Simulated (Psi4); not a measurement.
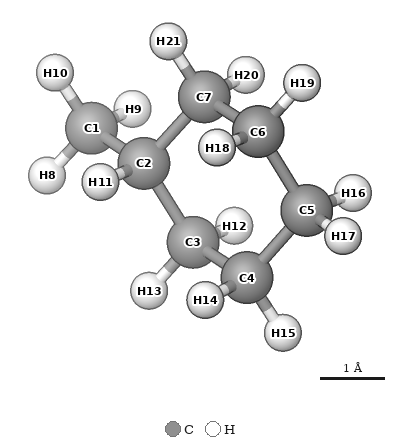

*The structure as given in the input (ball-and-stick view, seen at a tilt; atoms are numbered from 1 in the order of the input).*

C7H14: single-point calculation

- system: C7H14 (methylcyclohexane), SMILES CC1CCCCC1
- method: TPSSh/def2-TZVP, RKS (Psi4 1.11)

The run did not end well. The geometry comes from this level: PBE0-D4/def2-TZVP.

Output:
```
Psi4 1.11 release

   => Loading Basis Set <=

    Name: DEF2-TZVP
    Role: ORBITAL
    Keyword: BASIS

         ---------------------------------------------------------
                                   SCF
                              RKS Reference
                        1 Threads,   2098 MiB Core
         ---------------------------------------------------------

  ==> Geometry <==

    Molecular point group: c1
    Full point group: C1

    Geometry (in Angstrom), charge = 0, multiplicity = 1:

       Center              X                  Y                   Z               Mass
    ------------   -----------------  -----------------  -----------------  -----------------
         C           -0.515927233374     0.276109620062    -2.415480650517    12.000000000000
         C           -0.515927233374     0.276109620062    -0.897053650517    12.000000000000
         C           -0.515927233374    -1.142496261327    -0.336990815749    12.000000000000
         C           -0.493817871606    -1.159733361479     1.184721963767    12.000000000000
         C            0.685274994946    -0.366739625146     1.730400863678    12.000000000000
         C            0.691029447573     1.054194075817     1.184712513867    12.000000000000
         C            0.664423745701     1.063024050727    -0.336990299987    12.000000000000
         H           -1.377969256927    -0.265285898197    -2.814481634443     1.007825032230
         H            0.387245522421    -0.207255910870    -2.801614011865     1.007825032230
         H           -0.543650596453     1.293677984696    -2.814479724370     1.007825032230
         H           -1.436747502872     0.768913588975    -0.551999038045     1.007825032230
         H            0.369168537186    -1.669474483630    -0.719132583385     1.007825032230
         H           -1.387152186684    -1.689937336046    -0.712057302765     1.007825032230
         H           -1.426852515473    -0.723352246917     1.563335926265     1.007825032230
         H           -0.462568301871    -2.190225923096     1.551312675668     1.007825032230
         H            1.618927613778    -0.866413814364     1.442117700726     1.007825032230
         H            0.663318526948    -0.354987227294     2.824290414129     1.007825032230
         H           -0.189625394745     1.588456499842     1.563328608021     1.007825032230
         H            1.565783946716     1.599817595140     1.551308854644     1.007825032230
         H            1.593856405297     0.618905394471    -0.719136167324     1.007825032230
         H            0.636640616824     2.091587967943    -0.712074645009     1.007825032230

  Running in c1 symmetry.

  Rotational constants: A =      0.14189  B =      0.07371  C =      0.05357 [cm^-1]
  Rotational constants: A =   4253.65366  B =   2209.88484  C =   1606.07928 [MHz]
  Nuclear repulsion =  330.166102944367537

  Charge       = 0
  Multiplicity = 1
  Electrons    = 56
  Nalpha       = 28
  Nbeta        = 28

  ==> Algorithm <==

  SCF Algorithm Type is DF.
  DIIS enabled.
  MOM disabled.
  Fractional occupation disabled.
  Guess Type is SAD.
  Energy threshold   = 1.00e-09
  Density threshold  = 1.00e-08
  Integral threshold = 1.00e-12

  ==> Primary Basis <==

  Basis Set: DEF2-TZVP
    Blend: DEF2-TZVP
    Number of shells: 133
    Number of basis functions: 301
    Number of Cartesian functions: 336
    Spherical Harmonics?: true
    Max angular momentum: 3

  ==> DFT Potential <==

   => LibXC <=

    Version 7.1.2

   => Composite Functional: TPSSH <=

    TPSSh Hyb-GGA Exchange-Correlation Functional

    Deriv               =              1
    GGA                 =           TRUE
    Meta                =           TRUE

    Exchange Hybrid     =           TRUE
    MP2 Hybrid          =          FALSE

   => Exchange Functionals <=

    0.9000   Tao, Perdew, Staroverov & Scuseria

   => Exact (HF) Exchange <=

    0.1000               HF

   => Correlation Functionals <=

    1.0000   Tao, Perdew, Staroverov & Scuseria

   => LibXC Density Thresholds  <==

    XC_HYB_MGGA_XC_TPSSH:  1.00E-15

   => Molecular Quadrature <=

    Radial Scheme          =       TREUTLER
    Pruning Scheme         =           NONE
    Nuclear Scheme         =       TREUTLER

    Blocking Scheme        =         OCTREE
    BS radius alpha        =              1
    Pruning alpha          =              1
    Radial Points          =             99
    Spherical Points       =            590
    Total Points           =        1124507
    Total Blocks           =           7519
    Max Points             =            256
    Max Functions          =            292
    Weights Tolerance      =       1.00E-15

   => Loading Basis Set <=

    Name: (DEF2-TZVP AUX)
    Role: JKFIT
    Keyword: DF_BASIS_SCF

  ==> Integral Setup <==

  DFHelper Memory: AOs need 0.531 GiB; user supplied 0.531 GiB.
  SCF_SUBTYPE=INCORE selected. In-core MEM_DF algorithm will be used.
  Using in-core AOs.

  ==> MemDFJK: Density-Fitted J/K Matrices <==

    J tasked:                   Yes
    K tasked:                   Yes
    wK tasked:                   No
    Memory [MiB]:               544
    Algorithm:                 Core
    Schwarz Cutoff:           1E-12
    Mask sparsity (%):       3.1633
    Fitting Condition:        1E-10

   => Auxiliary Basis Set <=

  Basis Set: (DEF2-TZVP AUX)
    Blend: DEF2-UNIVERSAL-JKFIT
    Number of shells: 259
    Number of basis functions: 777
    Number of Cartesian functions: 903
    Spherical Harmonics?: true
    Max angular momentum: 4

  Cached 5.3% of DFT collocation blocks in 0.937 [GiB].

  Minimum eigenvalue in the overlap matrix is 1.0269003264E-04.
  Reciprocal condition number of the overlap matrix is 8.9524446346E-06.
    Using symmetric orthogonalization.

  ==> Pre-Iterations <==

  SCF Guess: Superposition of Atomic Densities via on-the-fly atomic UHF (no occupation information).

   -------------------------
    Irrep   Nso     Nmo
   -------------------------
     A        301     301
   -------------------------
    Total     301     301
   -------------------------

  ==> Iterations <==

                           Total Energy        Delta E     RMS |[F,P]|

   @DF-RKS iter SAD:  -274.80861529152719   -2.74809e+02   0.00000e+00
   @DF-RKS iter   1:  -274.33997457005307    4.68641e-01   4.52004e-03 DIIS/ADIIS
   @DF-RKS iter   2:  -272.66013877959062    1.67984e+00   7.31466e-03 DIIS/ADIIS
   @DF-RKS iter   3:  -275.28877044998427   -2.62863e+00   7.44270e-04 DIIS/ADIIS
   @DF-RKS iter   4:  -275.30369336426327   -1.49229e-02   4.54809e-04 DIIS/ADIIS
   @DF-RKS iter   5:  -275.31228754740141   -8.59418e-03   7.93221e-05 DIIS
   @DF-RKS iter   6:  -275.31254892547179   -2.61378e-04   1.48905e-05 DIIS
   @DF-RKS iter   7:  -275.31255815652446   -9.23105e-06   5.32827e-06 DIIS
   @DF-RKS iter   8:  -275.31255933303891   -1.17651e-06   1.42003e-06 DIIS
   @DF-RKS iter   9:  -275.31255941480816   -8.17693e-08   3.10087e-07 DIIS
   @DF-RKS iter  10:  -275.31255941917721   -4.36904e-09   7.23091e-08 DIIS
```

This output came from the following input.

The input (job.dat):
```
memory 2.2 GB

molecule {
  C
  C 1 R2
  C 2 R3 1 A3
  C 3 R4 2 A4 1 D4
  C 4 R5 3 A5 2 D5
  C 5 R6 4 A6 3 D6
  C 6 R7 5 A7 4 D7
  H 1 R8 2 A8 3 D8
  H 1 R9 8 A9 2 D9
  H 1 R10 8 A10 9 D10
  H 2 R11 1 A11 10 D11
  H 3 R12 4 A12 5 D12
  H 3 R13 12 A13 2 D13
  H 4 R14 3 A14 13 D14
  H 4 R15 14 A15 5 D15
  H 5 R16 6 A16 7 D16
  H 5 R17 16 A17 4 D17
  H 6 R18 7 A18 2 D18
  H 6 R19 18 A19 5 D19
  H 7 R20 6 A20 19 D20
  H 7 R21 20 A21 2 D21

  R2 = 1.518427
  R3 = 1.52516
  A3 = 111.54401
  R4 = 1.521971
  A4 = 112.19053
  D4 = 179.10106
  R5 = 1.522125
  A5 = 111.33313
  D5 = -55.35365
  R6 = 1.522124
  A6 = 111.1462
  D6 = 54.84695
  R7 = 1.521961
  A7 = 111.33336
  D7 = -54.84719
  R8 = 1.093356
  A8 = 111.40342
  D8 = 57.8696
  R9 = 1.094743
  A9 = 107.64488
  D9 = 121.48148
  R10 = 1.09335
  A10 = 107.91948
  D10 = 115.92355
  R11 = 1.099922
  A11 = 108.28285
  D11 = 60.28461
  R12 = 1.098696
  A12 = 109.30642
  D12 = 65.12808
  R13 = 1.095171
  A13 = 106.37862
  D13 = 118.14221
  R14 = 1.09742
  A14 = 109.15294
  D14 = -57.6585
  R15 = 1.094203
  A15 = 106.45036
  D15 = 119.14091
  R16 = 1.097492
  A16 = 109.12522
  D16 = 65.54646
  R17 = 1.094173
  A17 = 106.53301
  D17 = 119.18653
  R18 = 1.097424
  A18 = 109.15308
  D18 = -65.18518
  R19 = 1.094209
  A19 = 106.45037
  D19 = -119.14035
  R20 = 1.098691
  A20 = 109.30683
  D20 = 57.74129
  R21 = 1.095173
  A21 = 106.3782
  D21 = -118.14111
  symmetry c1
  no_reorient
  no_com
}

set {
  basis def2-TZVP
  puream true
  e_convergence 1e-09
  d_convergence 1e-08
  scf_type df
  dft_radial_points 99
  dft_spherical_points 590
}

e, wfn = energy("tpssh", return_wfn=True)
oeprop(wfn, "DIPOLE", "WIBERG_LOWDIN_INDICES", "QUADRUPOLE", title="TPSSH")
```

Run as:
```bash
psi4 -n 1 job.dat job.out
```

Outcome:

| quantity | value |
| --- | --- |
| outcome | stopped at the time limit |
| hardware | 1 thread of Intel Xeon @ 2.50GHz (Skylake/Cascade Lake), 12 GiB of memory available, shared host |
| wall time | 13 min |
| peak memory | 1.8 GiB |

What went wrong:

The run was cut off by its time limit, so the output is incomplete.
